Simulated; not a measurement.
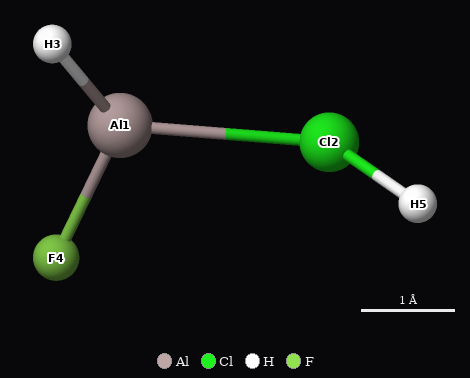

*The structure as given in the input (ball-and-stick view, seen at a tilt; atoms are numbered from 1 in the order of the input). Sticks mark near contacts.*

# AlH2ClF: molecular dynamics (part 1 of 5)

The run: molecular dynamics of AlH2ClF, multiplicity 2. Method and program: UKS B3LYP/def2-SVP.

It belongs to a series of runs on one base structure; here: dynamics from the highest image of the converged band. Figures and captions count atoms from 1; the log counts them from 0 in places.

Output
```
Engine: dft, aarch64-unknown-linux-gnu
Functional definition: B3LYP
  parameter a0 = 0.2
  parameter ax = 0.72
  parameter ac = 0.81
  exchange = (1 - a0 - ax)*slater_x + ax*b88_x + a0*exact_x
  correlation = (1 - ac)*vwn_rpa_c + ac*lyp_c
590 factors; integrals over basis functions are off by at most 2.2e-4 eV
mean field evaluation 1: about -21859.5801 eV, gradient 2.6e1 eV
mean field evaluation 2: about -21851.7734 eV, gradient 5.6e1 eV
mean field evaluation 4: about -21862.0519 eV, gradient 1.2e0 eV
mean field evaluation 8: about -21862.0693 eV, gradient 8.5e-2 eV
mean field evaluation 16: about -21862.0694 eV, gradient 8.0e-5 eV
mean field -21862.06940318 eV, -803.4162319238 hartree, gradient 8.0e-5 eV, S^2 0.757875; 0 other end points of the search recorded, 0 dependent functions left out
the calculation of the forces begins
reference -21862.06964995 eV, -803.4162409927 hartree; 21, 20 occupied and 39, 40 virtual orbitals, 590 factors
md step     0: t =     0.00 fs  T =   100.0 K  F+E_penalty+E_count = -21862.06940318 eV  E_kin = 0.038778 eV  conserved = -21862.03062518 eV  (28 SCF iters)
these checks for a lower state are left out or cut short: starts, cluster_reference, orbital_swaps, neighbouring_geometries, increment
590 factors; integrals over basis functions are off by at most 2.2e-4 eV
mean field -21862.06939894 eV, -803.4162317682 hartree, gradient 9.3e-6 eV, S^2 0.757757; 0 other end points of the search recorded, 0 dependent functions left out
the calculation of the forces begins
reference -21862.06964565 eV, -803.4162408347 hartree; 21, 20 occupied and 39, 40 virtual orbitals, 590 factors
md step     1: t =     0.50 fs  T =   100.0 K  F+E_penalty+E_count = -21862.06939894 eV  E_kin = 0.038773 eV  conserved = -21862.03062546 eV  (27 SCF iters)
[... from here on the SCF iterations and repeated set-up lines of each step are left out, up to the last step ...]
md step     2: t =     1.00 fs  T =   100.0 K  F+E_penalty+E_count = -21862.06939300 eV  E_kin = 0.038768 eV  conserved = -21862.03062514 eV  (27 SCF iters)
md step     3: t =     1.50 fs  T =   100.0 K  F+E_penalty+E_count = -21862.06939312 eV  E_kin = 0.038769 eV  conserved = -21862.03062426 eV  (27 SCF iters)
md step     4: t =     2.00 fs  T =   100.0 K  F+E_penalty+E_count = -21862.06941625 eV  E_kin = 0.038793 eV  conserved = -21862.03062313 eV  (27 SCF iters)
md step     5: t =     2.50 fs  T =   100.2 K  F+E_penalty+E_count = -21862.06948554 eV  E_kin = 0.038864 eV  conserved = -21862.03062161 eV  (27 SCF iters)
md step     6: t =     3.00 fs  T =   100.6 K  F+E_penalty+E_count = -21862.06962846 eV  E_kin = 0.039008 eV  conserved = -21862.03062005 eV  (27 SCF iters)
md step     7: t =     3.50 fs  T =   101.2 K  F+E_penalty+E_count = -21862.06987315 eV  E_kin = 0.039255 eV  conserved = -21862.03061864 eV  (27 SCF iters)
md step     8: t =     4.00 fs  T =   102.2 K  F+E_penalty+E_count = -21862.07024550 eV  E_kin = 0.039628 eV  conserved = -21862.03061757 eV  (28 SCF iters)
md step     9: t =     4.50 fs  T =   103.5 K  F+E_penalty+E_count = -21862.07076656 eV  E_kin = 0.040150 eV  conserved = -21862.03061695 eV  (28 SCF iters)
md step    10: t =     5.00 fs  T =   105.3 K  F+E_penalty+E_count = -21862.07145031 eV  E_kin = 0.040833 eV  conserved = -21862.03061690 eV  (28 SCF iters)
md step    11: t =     5.50 fs  T =   107.5 K  F+E_penalty+E_count = -21862.07230233 eV  E_kin = 0.041685 eV  conserved = -21862.03061748 eV  (27 SCF iters)
md step    12: t =     6.00 fs  T =   110.1 K  F+E_penalty+E_count = -21862.07331914 eV  E_kin = 0.042701 eV  conserved = -21862.03061862 eV  (27 SCF iters)
md step    13: t =     6.50 fs  T =   113.1 K  F+E_penalty+E_count = -21862.07448861 eV  E_kin = 0.043868 eV  conserved = -21862.03062027 eV  (27 SCF iters)
md step    14: t =     7.00 fs  T =   116.5 K  F+E_penalty+E_count = -21862.07579124 eV  E_kin = 0.045169 eV  conserved = -21862.03062231 eV  (27 SCF iters)
md step    15: t =     7.50 fs  T =   120.1 K  F+E_penalty+E_count = -21862.07720224 eV  E_kin = 0.046578 eV  conserved = -21862.03062457 eV  (27 SCF iters)
md step    16: t =     8.00 fs  T =   124.0 K  F+E_penalty+E_count = -21862.07869471 eV  E_kin = 0.048068 eV  conserved = -21862.03062698 eV  (28 SCF iters)
md step    17: t =     8.50 fs  T =   127.9 K  F+E_penalty+E_count = -21862.08024251 eV  E_kin = 0.049614 eV  conserved = -21862.03062886 eV  (27 SCF iters)
md step    18: t =     9.00 fs  T =   132.0 K  F+E_penalty+E_count = -21862.08182560 eV  E_kin = 0.051195 eV  conserved = -21862.03063026 eV  (28 SCF iters)
md step    19: t =     9.50 fs  T =   136.2 K  F+E_penalty+E_count = -21862.08343328 eV  E_kin = 0.052802 eV  conserved = -21862.03063084 eV  (27 SCF iters)
md step    20: t =    10.00 fs  T =   140.4 K  F+E_penalty+E_count = -21862.08506855 eV  E_kin = 0.054438 eV  conserved = -21862.03063036 eV  (29 SCF iters)
md step    21: t =    10.50 fs  T =   144.7 K  F+E_penalty+E_count = -21862.08675131 eV  E_kin = 0.056123 eV  conserved = -21862.03062871 eV  (27 SCF iters)
md step    22: t =    11.00 fs  T =   149.3 K  F+E_penalty+E_count = -21862.08852001 eV  E_kin = 0.057894 eV  conserved = -21862.03062586 eV  (27 SCF iters)
md step    23: t =    11.50 fs  T =   154.2 K  F+E_penalty+E_count = -21862.09043115 eV  E_kin = 0.059809 eV  conserved = -21862.03062202 eV  (27 SCF iters)
md step    24: t =    12.00 fs  T =   159.7 K  F+E_penalty+E_count = -21862.09255595 eV  E_kin = 0.061938 eV  conserved = -21862.03061756 eV  (27 SCF iters)
md step    25: t =    12.50 fs  T =   166.0 K  F+E_penalty+E_count = -21862.09497380 eV  E_kin = 0.064361 eV  conserved = -21862.03061308 eV  (27 SCF iters)
md step    26: t =    13.00 fs  T =   173.2 K  F+E_penalty+E_count = -21862.09776285 eV  E_kin = 0.067153 eV  conserved = -21862.03060937 eV  (27 SCF iters)
md step    27: t =    13.50 fs  T =   181.5 K  F+E_penalty+E_count = -21862.10098824 eV  E_kin = 0.070381 eV  conserved = -21862.03060706 eV  (27 SCF iters)
md step    28: t =    14.00 fs  T =   191.0 K  F+E_penalty+E_count = -21862.10469067 eV  E_kin = 0.074084 eV  conserved = -21862.03060686 eV  (27 SCF iters)
md step    29: t =    14.50 fs  T =   201.8 K  F+E_penalty+E_count = -21862.10887634 eV  E_kin = 0.078267 eV  conserved = -21862.03060916 eV  (27 SCF iters)
md step    30: t =    15.00 fs  T =   213.8 K  F+E_penalty+E_count = -21862.11351147 eV  E_kin = 0.082898 eV  conserved = -21862.03061393 eV  (27 SCF iters)
md step    31: t =    15.50 fs  T =   226.7 K  F+E_penalty+E_count = -21862.11852281 eV  E_kin = 0.087902 eV  conserved = -21862.03062075 eV  (26 SCF iters)
md step    32: t =    16.00 fs  T =   240.3 K  F+E_penalty+E_count = -21862.12380497 eV  E_kin = 0.093176 eV  conserved = -21862.03062878 eV  (27 SCF iters)
md step    33: t =    16.50 fs  T =   254.3 K  F+E_penalty+E_count = -21862.12923359 eV  E_kin = 0.098597 eV  conserved = -21862.03063697 eV  (27 SCF iters)
md step    34: t =    17.00 fs  T =   268.3 K  F+E_penalty+E_count = -21862.13468242 eV  E_kin = 0.104038 eV  conserved = -21862.03064415 eV  (27 SCF iters)
md step    35: t =    17.50 fs  T =   282.1 K  F+E_penalty+E_count = -21862.14004126 eV  E_kin = 0.109392 eV  conserved = -21862.03064941 eV  (27 SCF iters)
md step    36: t =    18.00 fs  T =   295.5 K  F+E_penalty+E_count = -21862.14523144 eV  E_kin = 0.114579 eV  conserved = -21862.03065194 eV  (27 SCF iters)
md step    37: t =    18.50 fs  T =   308.3 K  F+E_penalty+E_count = -21862.15021695 eV  E_kin = 0.119565 eV  conserved = -21862.03065150 eV  (27 SCF iters)
md step    38: t =    19.00 fs  T =   320.7 K  F+E_penalty+E_count = -21862.15500879 eV  E_kin = 0.124361 eV  conserved = -21862.03064825 eV  (27 SCF iters)
md step    39: t =    19.50 fs  T =   332.7 K  F+E_penalty+E_count = -21862.15966257 eV  E_kin = 0.129020 eV  conserved = -21862.03064272 eV  (27 SCF iters)
md step    40: t =    20.00 fs  T =   344.6 K  F+E_penalty+E_count = -21862.16427003 eV  E_kin = 0.133634 eV  conserved = -21862.03063576 eV  (27 SCF iters)
md step    41: t =    20.50 fs  T =   356.7 K  F+E_penalty+E_count = -21862.16894550 eV  E_kin = 0.138317 eV  conserved = -21862.03062841 eV  (27 SCF iters)
md step    42: t =    21.00 fs  T =   369.2 K  F+E_penalty+E_count = -21862.17380935 eV  E_kin = 0.143187 eV  conserved = -21862.03062186 eV  (28 SCF iters)
md step    43: t =    21.50 fs  T =   382.6 K  F+E_penalty+E_count = -21862.17896970 eV  E_kin = 0.148353 eV  conserved = -21862.03061709 eV  (27 SCF iters)
md step    44: t =    22.00 fs  T =   396.8 K  F+E_penalty+E_count = -21862.18450537 eV  E_kin = 0.153890 eV  conserved = -21862.03061510 eV  (27 SCF iters)
md step    45: t =    22.50 fs  T =   412.2 K  F+E_penalty+E_count = -21862.19045084 eV  E_kin = 0.159834 eV  conserved = -21862.03061653 eV  (28 SCF iters)
md step    46: t =    23.00 fs  T =   428.5 K  F+E_penalty+E_count = -21862.19678632 eV  E_kin = 0.166165 eV  conserved = -21862.03062166 eV  (27 SCF iters)
md step    47: t =    23.50 fs  T =   445.6 K  F+E_penalty+E_count = -21862.20343439 eV  E_kin = 0.172804 eV  conserved = -21862.03063015 eV  (27 SCF iters)
md step    48: t =    24.00 fs  T =   463.2 K  F+E_penalty+E_count = -21862.21026587 eV  E_kin = 0.179625 eV  conserved = -21862.03064100 eV  (27 SCF iters)
md step    49: t =    24.50 fs  T =   480.8 K  F+E_penalty+E_count = -21862.21711592 eV  E_kin = 0.186463 eV  conserved = -21862.03065254 eV  (27 SCF iters)
md step    50: t =    25.00 fs  T =   498.1 K  F+E_penalty+E_count = -21862.22381040 eV  E_kin = 0.193148 eV  conserved = -21862.03066260 eV  (27 SCF iters)
md step    51: t =    25.50 fs  T =   514.5 K  F+E_penalty+E_count = -21862.23019991 eV  E_kin = 0.199531 eV  conserved = -21862.03066897 eV  (27 SCF iters)
md step    52: t =    26.00 fs  T =   530.0 K  F+E_penalty+E_count = -21862.23619488 eV  E_kin = 0.205525 eV  conserved = -21862.03066948 eV  (27 SCF iters)
md step    53: t =    26.50 fs  T =   544.5 K  F+E_penalty+E_count = -21862.24179466 eV  E_kin = 0.211131 eV  conserved = -21862.03066348 eV  (27 SCF iters)
md step    54: t =    27.00 fs  T =   558.2 K  F+E_penalty+E_count = -21862.24709765 eV  E_kin = 0.216446 eV  conserved = -21862.03065187 eV  (27 SCF iters)
md step    55: t =    27.50 fs  T =   571.6 K  F+E_penalty+E_count = -21862.25228624 eV  E_kin = 0.221649 eV  conserved = -21862.03063738 eV  (27 SCF iters)
md step    56: t =    28.00 fs  T =   585.3 K  F+E_penalty+E_count = -21862.25758423 eV  E_kin = 0.226960 eV  conserved = -21862.03062404 eV  (27 SCF iters)
md step    57: t =    28.50 fs  T =   599.8 K  F+E_penalty+E_count = -21862.26319512 eV  E_kin = 0.232579 eV  conserved = -21862.03061608 eV  (27 SCF iters)
md step    58: t =    29.00 fs  T =   615.4 K  F+E_penalty+E_count = -21862.26923842 eV  E_kin = 0.238622 eV  conserved = -21862.03061648 eV  (27 SCF iters)
md step    59: t =    29.50 fs  T =   632.0 K  F+E_penalty+E_count = -21862.27570567 eV  E_kin = 0.245080 eV  conserved = -21862.03062588 eV  (27 SCF iters)
md step    60: t =    30.00 fs  T =   649.4 K  F+E_penalty+E_count = -21862.28245276 eV  E_kin = 0.251811 eV  conserved = -21862.03064214 eV  (27 SCF iters)
md step    61: t =    30.50 fs  T =   666.8 K  F+E_penalty+E_count = -21862.28923384 eV  E_kin = 0.258573 eV  conserved = -21862.03066118 eV  (27 SCF iters)
md step    62: t =    31.00 fs  T =   683.6 K  F+E_penalty+E_count = -21862.29576597 eV  E_kin = 0.265088 eV  conserved = -21862.03067790 eV  (27 SCF iters)
md step    63: t =    31.50 fs  T =   699.2 K  F+E_penalty+E_count = -21862.30180571 eV  E_kin = 0.271117 eV  conserved = -21862.03068831 eV  (28 SCF iters)
md step    64: t =    32.00 fs  T =   713.1 K  F+E_penalty+E_count = -21862.30721245 eV  E_kin = 0.276522 eV  conserved = -21862.03069004 eV  (26 SCF iters)
md step    65: t =    32.50 fs  T =   725.4 K  F+E_penalty+E_count = -21862.31198371 eV  E_kin = 0.281301 eV  conserved = -21862.03068311 eV  (26 SCF iters)
md step    66: t =    33.00 fs  T =   736.5 K  F+E_penalty+E_count = -21862.31625439 eV  E_kin = 0.285585 eV  conserved = -21862.03066952 eV  (26 SCF iters)
md step    67: t =    33.50 fs  T =   746.8 K  F+E_penalty+E_count = -21862.32026425 eV  E_kin = 0.289612 eV  conserved = -21862.03065260 eV  (26 SCF iters)
md step    68: t =    34.00 fs  T =   757.3 K  F+E_penalty+E_count = -21862.32430377 eV  E_kin = 0.293668 eV  conserved = -21862.03063623 eV  (26 SCF iters)
md step    69: t =    34.50 fs  T =   768.5 K  F+E_penalty+E_count = -21862.32865128 eV  E_kin = 0.298027 eV  conserved = -21862.03062395 eV  (27 SCF iters)
md step    70: t =    35.00 fs  T =   781.1 K  F+E_penalty+E_count = -21862.33351440 eV  E_kin = 0.302896 eV  conserved = -21862.03061864 eV  (27 SCF iters)
md step    71: t =    35.50 fs  T =   795.2 K  F+E_penalty+E_count = -21862.33898528 eV  E_kin = 0.308364 eV  conserved = -21862.03062157 eV  (27 SCF iters)
md step    72: t =    36.00 fs  T =   810.7 K  F+E_penalty+E_count = -21862.34501896 eV  E_kin = 0.314387 eV  conserved = -21862.03063238 eV  (26 SCF iters)
md step    73: t =    36.50 fs  T =   827.2 K  F+E_penalty+E_count = -21862.35143896 eV  E_kin = 0.320790 eV  conserved = -21862.03064889 eV  (26 SCF iters)
md step    74: t =    37.00 fs  T =   844.0 K  F+E_penalty+E_count = -21862.35797207 eV  E_kin = 0.327305 eV  conserved = -21862.03066734 eV  (28 SCF iters)
md step    75: t =    37.50 fs  T =   860.3 K  F+E_penalty+E_count = -21862.36430848 eV  E_kin = 0.333626 eV  conserved = -21862.03068295 eV  (28 SCF iters)
md step    76: t =    38.00 fs  T =   875.5 K  F+E_penalty+E_count = -21862.37017742 eV  E_kin = 0.339486 eV  conserved = -21862.03069106 eV  (28 SCF iters)
md step    77: t =    38.50 fs  T =   889.0 K  F+E_penalty+E_count = -21862.37542033 eV  E_kin = 0.344732 eV  conserved = -21862.03068861 eV  (27 SCF iters)
md step    78: t =    39.00 fs  T =   900.9 K  F+E_penalty+E_count = -21862.38003955 eV  E_kin = 0.349364 eV  conserved = -21862.03067545 eV  (28 SCF iters)
md step    79: t =    39.50 fs  T =   911.7 K  F+E_penalty+E_count = -21862.38420171 eV  E_kin = 0.353547 eV  conserved = -21862.03065502 eV  (28 SCF iters)
md step    80: t =    40.00 fs  T =   922.1 K  F+E_penalty+E_count = -21862.38818670 eV  E_kin = 0.357553 eV  conserved = -21862.03063392 eV  (28 SCF iters)
md step    81: t =    40.50 fs  T =   932.7 K  F+E_penalty+E_count = -21862.39229094 eV  E_kin = 0.361671 eV  conserved = -21862.03061958 eV  (28 SCF iters)
md step    82: t =    41.00 fs  T =   944.1 K  F+E_penalty+E_count = -21862.39671759 eV  E_kin = 0.366099 eV  conserved = -21862.03061858 eV  (28 SCF iters)
md step    83: t =    41.50 fs  T =   956.4 K  F+E_penalty+E_count = -21862.40148860 eV  E_kin = 0.370858 eV  conserved = -21862.03063081 eV  (27 SCF iters)
md step    84: t =    42.00 fs  T =   969.0 K  F+E_penalty+E_count = -21862.40642738 eV  E_kin = 0.375773 eV  conserved = -21862.03065389 eV  (27 SCF iters)
md step    85: t =    42.50 fs  T =   981.3 K  F+E_penalty+E_count = -21862.41120568 eV  E_kin = 0.380525 eV  conserved = -21862.03068086 eV  (28 SCF iters)
md step    86: t =    43.00 fs  T =   992.2 K  F+E_penalty+E_count = -21862.41544950 eV  E_kin = 0.384746 eV  conserved = -21862.03070366 eV  (28 SCF iters)
md step    87: t =    43.50 fs  T =  1000.9 K  F+E_penalty+E_count = -21862.41885973 eV  E_kin = 0.388144 eV  conserved = -21862.03071609 eV  (28 SCF iters)
md step    88: t =    44.00 fs  T =  1007.2 K  F+E_penalty+E_count = -21862.42130577 eV  E_kin = 0.390591 eV  conserved = -21862.03071520 eV  (28 SCF iters)
md step    89: t =    44.50 fs  T =  1011.3 K  F+E_penalty+E_count = -21862.42286546 eV  E_kin = 0.392163 eV  conserved = -21862.03070220 eV  (28 SCF iters)
md step    90: t =    45.00 fs  T =  1013.8 K  F+E_penalty+E_count = -21862.42380346 eV  E_kin = 0.393122 eV  conserved = -21862.03068132 eV  (28 SCF iters)
md step    91: t =    45.50 fs  T =  1015.6 K  F+E_penalty+E_count = -21862.42450177 eV  E_kin = 0.393843 eV  conserved = -21862.03065836 eV  (28 SCF iters)
md step    92: t =    46.00 fs  T =  1017.9 K  F+E_penalty+E_count = -21862.42536531 eV  E_kin = 0.394726 eV  conserved = -21862.03063920 eV  (29 SCF iters)
md step    93: t =    46.50 fs  T =  1021.5 K  F+E_penalty+E_count = -21862.42672705 eV  E_kin = 0.396099 eV  conserved = -21862.03062830 eV  (30 SCF iters)
md step    94: t =    47.00 fs  T =  1026.7 K  F+E_penalty+E_count = -21862.42877373 eV  E_kin = 0.398146 eV  conserved = -21862.03062818 eV  (29 SCF iters)
md step    95: t =    47.50 fs  T =  1033.7 K  F+E_penalty+E_count = -21862.43150483 eV  E_kin = 0.400866 eV  conserved = -21862.03063886 eV  (30 SCF iters)
md step    96: t =    48.00 fs  T =  1042.0 K  F+E_penalty+E_count = -21862.43473247 eV  E_kin = 0.404075 eV  conserved = -21862.03065782 eV  (30 SCF iters)
md step    97: t =    48.50 fs  T =  1050.7 K  F+E_penalty+E_count = -21862.43812228 eV  E_kin = 0.407442 eV  conserved = -21862.03068042 eV  (30 SCF iters)
md step    98: t =    49.00 fs  T =  1058.8 K  F+E_penalty+E_count = -21862.44126876 eV  E_kin = 0.410568 eV  conserved = -21862.03070077 eV  (30 SCF iters)
md step    99: t =    49.50 fs  T =  1065.2 K  F+E_penalty+E_count = -21862.44379103 eV  E_kin = 0.413078 eV  conserved = -21862.03071306 eV  (29 SCF iters)
md step   100: t =    50.00 fs  T =  1069.5 K  F+E_penalty+E_count = -21862.44542718 eV  E_kin = 0.414714 eV  conserved = -21862.03071314 eV  (29 SCF iters)
md step   101: t =    50.50 fs  T =  1071.2 K  F+E_penalty+E_count = -21862.44610155 eV  E_kin = 0.415401 eV  conserved = -21862.03070041 eV  (30 SCF iters)
md step   102: t =    51.00 fs  T =  1070.9 K  F+E_penalty+E_count = -21862.44593976 eV  E_kin = 0.415262 eV  conserved = -21862.03067811 eV  (30 SCF iters)
md step   103: t =    51.50 fs  T =  1069.1 K  F+E_penalty+E_count = -21862.44522150 eV  E_kin = 0.414568 eV  conserved = -21862.03065328 eV  (26 SCF iters)
md step   104: t =    52.00 fs  T =  1066.7 K  F+E_penalty+E_count = -21862.44427865 eV  E_kin = 0.413645 eV  conserved = -21862.03063415 eV  (29 SCF iters)
md step   105: t =    52.50 fs  T =  1064.4 K  F+E_penalty+E_count = -21862.44337285 eV  E_kin = 0.412746 eV  conserved = -21862.03062732 eV  (30 SCF iters)
md step   106: t =    53.00 fs  T =  1062.4 K  F+E_penalty+E_count = -21862.44259718 eV  E_kin = 0.411962 eV  conserved = -21862.03063510 eV  (29 SCF iters)
md step   107: t =    53.50 fs  T =  1060.4 K  F+E_penalty+E_count = -21862.44184174 eV  E_kin = 0.411187 eV  conserved = -21862.03065451 eV  (30 SCF iters)
md step   108: t =    54.00 fs  T =  1057.7 K  F+E_penalty+E_count = -21862.44083742 eV  E_kin = 0.410159 eV  conserved = -21862.03067856 eV  (29 SCF iters)
md step   109: t =    54.50 fs  T =  1053.6 K  F+E_penalty+E_count = -21862.43925911 eV  E_kin = 0.408560 eV  conserved = -21862.03069902 eV  (29 SCF iters)
md step   110: t =    55.00 fs  T =  1047.3 K  F+E_penalty+E_count = -21862.43684726 eV  E_kin = 0.406138 eV  conserved = -21862.03070940 eV  (29 SCF iters)
md step   111: t =    55.50 fs  T =  1038.7 K  F+E_penalty+E_count = -21862.43350286 eV  E_kin = 0.402796 eV  conserved = -21862.03070691 eV  (29 SCF iters)
md step   112: t =    56.00 fs  T =  1028.0 K  F+E_penalty+E_count = -21862.42932692 eV  E_kin = 0.398634 eV  conserved = -21862.03069275 eV  (30 SCF iters)
md step   113: t =    56.50 fs  T =  1015.9 K  F+E_penalty+E_count = -21862.42459832 eV  E_kin = 0.393927 eV  conserved = -21862.03067122 eV  (30 SCF iters)
md step   114: t =    57.00 fs  T =  1003.3 K  F+E_penalty+E_count = -21862.41970370 eV  E_kin = 0.389056 eV  conserved = -21862.03064814 eV  (30 SCF iters)
md step   115: t =    57.50 fs  T =   991.3 K  F+E_penalty+E_count = -21862.41504382 eV  E_kin = 0.384415 eV  conserved = -21862.03062922 eV  (30 SCF iters)
md step   116: t =    58.00 fs  T =   980.8 K  F+E_penalty+E_count = -21862.41094138 eV  E_kin = 0.380323 eV  conserved = -21862.03061886 eV  (30 SCF iters)
md step   117: t =    58.50 fs  T =   972.1 K  F+E_penalty+E_count = -21862.40757044 eV  E_kin = 0.376951 eV  conserved = -21862.03061928 eV  (30 SCF iters)
md step   118: t =    59.00 fs  T =   965.2 K  F+E_penalty+E_count = -21862.40492028 eV  E_kin = 0.374290 eV  conserved = -21862.03063035 eV  (30 SCF iters)
```

Cost: the B3LYP/def2-SVP dynamics run behind this (5 atoms in its input) took 9.4 min of wall time on one thread of Arm Neoverse V1, with a peak memory of 0.14 GiB. Command: `dft run input.yaml --threads 1 --pin off --max-ram 2048MiB --backend cpu --events-out ev --progress --plain --runs-dir out`. The host was shared with other jobs. The program was a development build.
